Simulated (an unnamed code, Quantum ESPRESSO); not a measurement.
# HfO2 (Fm-3m): from the cell to the phonon bands, part 3 of 4

Aim: the phonon dispersion of HfO2 (Fm-3m), checked by a second program.

Quantum ESPRESSO 7.5; DFT LDA, scalar-relativistic, plane waves, JTH PAW pseudopotentials.

So far, highest frequency (cm⁻¹): step 8 (interpolated phonon bands) 718. The relaxed cell has a = 4.978 Å (conventional setting).

### 10. Modes with the sum rule

A rigid shift of the crystal must cost nothing, but grids and finite bases break this; the acoustic sum rule is imposed before the matrix is diagonalised again. With Born charges the intensities follow, and the static dielectric tensor.

Contents of dynmat.in:

```
 &input
    fildyn='x.dyn1',
    asr='simple',
    fileig='dynmat.eig',
    lperm=.true.,
 /
```

The run is started by

```bash
dynmat.x -in dynmat.in > dynmat.out
```

Numbers of over 12 decimals in the logs are rounded to 6 here.

Log:

```text
[banner, memory and clock lines left out]
Program DYNMAT v.7.5

     Reading Dynamical Matrix from file x.dyn1
     ...Force constants read
     ...epsilon and Z* read
     A direction for q was not specified:TO-LO splitting will be absent

     Polarizability (A^3 units)
     multiply by 0.410765 for Clausius-Mossotti correction
        10.562808   -0.000000   -0.000000
        -0.000000   10.562808    0.000000
        -0.000000    0.000000   10.562808

     IR activities are in (D/A)^2/amu units

# mode   [cm-1]    [THz]      IR
    1     -0.00   -0.0000    0.0000
    2      0.00    0.0000    0.0000
    3      0.00    0.0000    0.0000
    4    267.57    8.0216   25.9975
    5    267.57    8.0216   25.9975
    6    267.57    8.0216   25.9975
    7    608.42   18.2400    0.0000
    8    608.42   18.2400    0.0000
    9    608.42   18.2400    0.0000

Electronic dielectric permittivity tensor (relative, adimensional)
         5.303444   -0.000000   -0.000000
        -0.000000    5.303444    0.000000
        -0.000000    0.000000    5.303444

 ... with zone-center polar mode contributions
        30.412793   -0.000000    0.000000
        -0.000000   30.412793    0.000000
         0.000000    0.000000   30.412793

[end of the log left out, with the tail of the file of modes that dynmat.x writes under the same name]
```

This step gave:

```yaml
mean_static_dielectric_constant: 30.41
```

Unit eigenvectors of the mass-weighted matrix after the sum rule; no LO-TO term. Modes at Γ, with each element's share of the kinetic energy:

| mode | frequency (cm⁻¹) | symmetry | Hf % | O % |
| --- | --- | --- | --- | --- |
| 1 | 0.0 | acoustic | 85 | 15 |
| 2 | 0.0 | acoustic | 85 | 15 |
| 3 | 0.0 | acoustic | 85 | 15 |
| 4 | 267.6 | T1u | 15 | 85 |
| 5 | 267.6 | T1u | 15 | 85 |
| 6 | 267.6 | T1u | 15 | 85 |
| 7 | 608.4 | T2g | 0 | 100 |
| 8 | 608.4 | T2g | 0 | 100 |
| 9 | 608.4 | T2g | 0 | 100 |

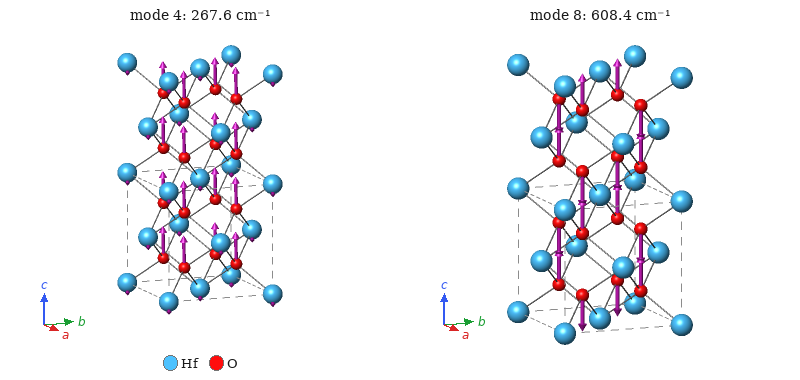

Displacement patterns of modes 4 and 8 at Γ; arrows are exaggerated. 1×1×2 conventional cells are drawn. Some periodic images of atoms are drawn too.

Degenerate modes summed, no LO-TO term. Lines of the infrared spectrum (strongest = 100):

| position (cm⁻¹) | lines merged | label | IR intensity, relative |
| --- | --- | --- | --- |
| 268 | 3 | T1u | 100 |
| 608 | 3 | T2g | 0.0 |

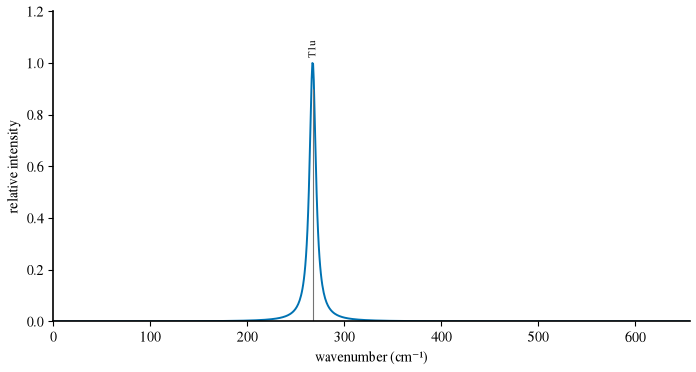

The infrared spectrum, broadened with Lorentzians of width 8 cm⁻¹; bars mark the lines.

Static dielectric tensor (ions relaxed, fixed cell):

```
30.41  0.00  0.00
 0.00 30.41  0.00
 0.00  0.00 30.41
```

The rule moves no optical mode by more than 0.1 cm⁻¹.

### 11. Sum rules set otherwise: a sum rule for molecules or wires on a crystal

This rule also removes rotations, which suits molecules and not a crystal; it is tried to see the harm.

Contents of dynmat.in:

```
 &input
    fildyn='x.dyn1',
    asr='zero-dim',
    fileig='dynmat.eig',
    lperm=.true.,
 /
```

The run is started by

```bash
dynmat.x -in dynmat.in > dynmat.out
```

Log:

```text
[banner, memory and clock lines left out]
Program DYNMAT v.7.5

     Reading Dynamical Matrix from file x.dyn1
     ...Force constants read
     ...epsilon and Z* read
     Acoustic Sum Rule: || Z*(ASR) - Z*(orig)|| =    7.239818E+00
     Acoustic Sum Rule: ||dyn(ASR) - dyn(orig)||=    5.031941E-01
     A direction for q was not specified:TO-LO splitting will be absent

     Polarizability (A^3 units)
     multiply by 0.410765 for Clausius-Mossotti correction
        10.562808   -0.000000   -0.000000
        -0.000000   10.562808    0.000000
        -0.000000    0.000000   10.562808

     IR activities are in (D/A)^2/amu units

# mode   [cm-1]    [THz]      IR
    1     -0.00   -0.0000    0.0000
    2     -0.00   -0.0000    0.0000
    3      0.00    0.0000    0.0000
    4      0.00    0.0000    0.0000
    5      0.00    0.0000    0.0000
    6    267.57    8.0216   25.9975
    7    462.88   13.8769   20.9717
    8    462.88   13.8769   20.9717
    9    608.42   18.2398    0.0000

Electronic dielectric permittivity tensor (relative, adimensional)
         5.303444   -0.000000   -0.000000
        -0.000000    5.303444    0.000000
        -0.000000    0.000000    5.303444

 ... with zone-center polar mode contributions
        18.185157   -6.113577   -6.113577
        -6.113577   18.185157    6.113577
        -6.113577    6.113577   18.185157

[end of the log left out, with the tail of the file of modes that dynmat.x writes under the same name]
```

The run ended normally, but on settings that are not sound.

The fault: a sum rule for molecules or wires on a crystal; 2 optical modes are projected out to zero frequency, as if they were rotations, and the static dielectric tensor is spoilt.

For a crystal the rule has to be 'simple' or 'crystal'.

Zone-centre frequencies as printed; negative means imaginary. Modes:

| mode | frequency (cm⁻¹) |
| --- | --- |
| 1 | 0 |
| 2 | 0 |
| 3 | 0 |
| 4 | 0 |
| 5 | 0 |
| 6 | 267.6 |
| 7 | 462.9 |
| 8 | 462.9 |
| 9 | 608.4 |

### 12. Sum rules set otherwise (asr no)

Without the rule the raw error of the acoustic modes shows.

Contents of dynmat.in:

```
 &input
    fildyn='x.dyn1',
    asr='no',
    fileig='dynmat.eig',
    lperm=.true.,
 /
```

The run is started by

```bash
dynmat.x -in dynmat.in > dynmat.out
```

Log:

```text
[banner, memory and clock lines left out]
Program DYNMAT v.7.5

     Reading Dynamical Matrix from file x.dyn1
     ...Force constants read
     ...epsilon and Z* read
     A direction for q was not specified:TO-LO splitting will be absent

     Polarizability (A^3 units)
     multiply by 0.410765 for Clausius-Mossotti correction
        10.562808   -0.000000   -0.000000
        -0.000000   10.562808    0.000000
        -0.000000    0.000000   10.562808

     IR activities are in (D/A)^2/amu units

# mode   [cm-1]    [THz]      IR
    1     -0.39   -0.0117    0.0000
    2     -0.39   -0.0117    0.0000
    3     -0.39   -0.0117    0.0000
    4    267.56    8.0213   26.0051
    5    267.56    8.0213   26.0051
    6    267.56    8.0213   26.0051
    7    608.42   18.2398    0.0000
    8    608.42   18.2398    0.0000
    9    608.42   18.2398    0.0000

Electronic dielectric permittivity tensor (relative, adimensional)
         5.303444   -0.000000   -0.000000
        -0.000000    5.303444    0.000000
        -0.000000    0.000000    5.303444

 ... with zone-center polar mode contributions
        30.421518    0.000000   -0.000000
         0.000000   30.421518   -0.000000
        -0.000000   -0.000000   30.421518

[end of the log left out, with the tail of the file of modes that dynmat.x writes under the same name]
```

Numbers from this step:

- mean static dielectric constant: 30.42

Zone-centre frequencies as printed; negative means imaginary. Modes:

| mode | frequency (cm⁻¹) |
| --- | --- |
| 1 | -0.39 |
| 2 | -0.39 |
| 3 | -0.39 |
| 4 | 267.6 |
| 5 | 267.6 |
| 6 | 267.6 |
| 7 | 608.4 |
| 8 | 608.4 |
| 9 | 608.4 |

Against the first rule no mode moves by more than 0.4 cm⁻¹.

### 13. The LO-TO splitting (1 0 0)

A longitudinal polar mode sets up a macroscopic field that stiffens it; the term hangs on the direction from which q goes to zero.

Contents of dynmat.in:

```
 &input
    fildyn='x.dyn1',
    asr='simple',
    fileig='dynmat.eig',
    q(1)=1.0,
    q(2)=0.0,
    q(3)=0.0,
 /
```

The run is started by

```bash
dynmat.x -in dynmat.in > dynmat.out
```

Log:

```text
[banner, memory and clock lines left out]
Program DYNMAT v.7.5

     Reading Dynamical Matrix from file x.dyn1
     ...Force constants read
     ...epsilon and Z* read

     Polarizability (A^3 units)
     multiply by 0.410765 for Clausius-Mossotti correction
        10.562808   -0.000000   -0.000000
        -0.000000   10.562808    0.000000
        -0.000000    0.000000   10.562808

     IR activities are in (D/A)^2/amu units

# mode   [cm-1]    [THz]      IR
    1     -0.00   -0.0000    0.0000
    2      0.00    0.0000    0.0000
    3      0.00    0.0000    0.0000
    4    267.57    8.0216   25.9975
    5    267.57    8.0216   25.9975
    6    608.42   18.2400    0.0000
    7    608.42   18.2400    0.0000
    8    608.42   18.2400    0.0000
    9    640.75   19.2091   25.9975

[end of the log left out, with the tail of the file of modes that dynmat.x writes under the same name]
```

Numbers from this step:

```
highest mode moved by the LO-TO term : 640.8 cm⁻¹
```

Zone-centre frequencies as printed; negative means imaginary. Modes:

| mode | frequency (cm⁻¹) |
| --- | --- |
| 1 | 0 |
| 2 | 0 |
| 3 | 0 |
| 4 | 267.6 |
| 5 | 267.6 |
| 6 | 608.4 |
| 7 | 608.4 |
| 8 | 608.4 |
| 9 | 640.8 |

The field moves one mode, from 268 to 641 cm⁻¹; the others stay.

### 14. The dispersion under another sum rule (asr all)

The sum rule corrects the force constants themselves, so it can shift branches at any wavevector, low ones most.

Contents of matdyn.in:

```
 &input
    asr='all',
    flfrc='x.fc',
    flfrq='x.freq',
    flvec='x.modes',
    q_in_band_form=.true.,
    q_in_cryst_coord=.true.,
 /
8
  0.0000000   0.0000000   0.0000000   8  ! GAMMA
  0.0000000   0.5000000   0.5000000   8  ! X
  0.0000000   0.6250000   0.3750000   1  ! U
 -0.3750000   0.3750000  -0.0000000   8  ! K
  0.0000000   0.0000000   0.0000000   8  ! GAMMA
 -0.0000000   0.5000000  -0.0000000   8  ! L
 -0.2500000   0.5000000   0.2500000   8  ! W
  0.0000000   0.5000000   0.5000000   1  ! X
```

The run is started by

```bash
matdyn.x -in matdyn.in > matdyn.out
```

Log:

```text
[banner, memory and clock lines left out]
Program MATDYN v.7.5

 mass for atomic type   1 not given; uses mass from file x.fc
 mass for atomic type   2 not given; uses mass from file x.fc

     WARNING: To use asr = 'all' for infrared-active solids, i.e., solids with nonzero
     Born effective charge, one must set read_lr = .true. in the matdyn.x input. Also,
     the flfrc file must have been constructed with write_lr = .true. in the q2r.x input.
     If the system is infrared inactive and you have nonzero Born effective charge due to
     numerical noise, you can ignore this warning.

 Norm of the difference between old and new effective charges:    1e-07

 Huang before:    1   1   1   2,   residual stress:   1e-16
 Huang before:    1   1   1   3,   residual stress:  -1e-16
 Huang before:    1   1   2   2,   residual stress:  -4.7e-15
 Huang before:    1   1   2   3,   residual stress:   1e-16
 Huang before:    1   1   3   3,   residual stress:  -2e-15
 Huang before:    1   2   1   3,   residual stress:   0.000000
 Huang before:    1   2   2   2,   residual stress:  -0.000000
 Huang before:    1   2   2   3,   residual stress:  -0.000000
 Huang before:    1   2   3   3,   residual stress:   1e-16
 Huang before:    1   3   2   2,   residual stress:   2e-16
 Huang before:    1   3   2   3,   residual stress:  -0.000000
 Huang before:    1   3   3   3,   residual stress:   2.1e-15
 Huang before:    2   2   2   3,   residual stress:  -0.000000
 Huang before:    2   2   3   3,   residual stress:   7e-16
 Huang before:    2   3   3   3,   residual stress:   3e-16

 Norm of the difference between old and new force-constants:   2.19235e-06

   You are using asr="all", please consider citing C. Lin, S. Ponc\'e and N. Marzari, npj Comput Mater 8, 236 (2022).
```

At the labelled points the branches move by no more than 0.2 cm⁻¹. The log warns that this rule wants the long-range part of the force constants stored apart (write_lr, read_lr) in a polar crystal, which was not done.

(Part 3 of 4 ends here.)

[Host names and launcher messages were left out of these logs when they were recorded.]

[Logs are printed without paths, hosts, clocks, repeated set-up lines and the standing remarks that a program may print on its own settings, such as how far it seeks lower states.]

[Hosts, paths, dates, database ids (printed as entryN), source tags and the programs' standing remarks are cut or masked in the printed files.]
